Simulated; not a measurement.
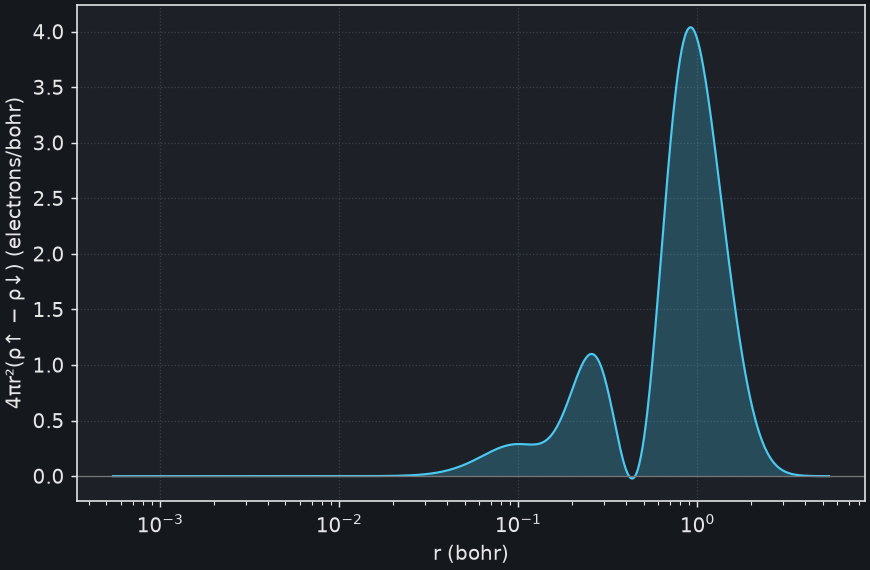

The uranium ion U⁴⁺ in the configuration [Xe] 4f14 5d9 5f3 6s2 6p6 (high spin). Theory: scalar-relativistic Kohn-Sham, PBE, spin-polarised, spherical densities, finite nucleus (computed with the in-house radial solver).

The plot shows the radial spin density.

### Describe it and give its main numbers.

The curve integrates to 4 unpaired electrons, held by 5d (+1) and 5f (+3). Its largest value, 4.04 electrons/bohr, lies near r = 0.91 bohr. Regions of the opposite sign are negligible.

The run behind this took 0.42 s on one thread (processor not recorded).
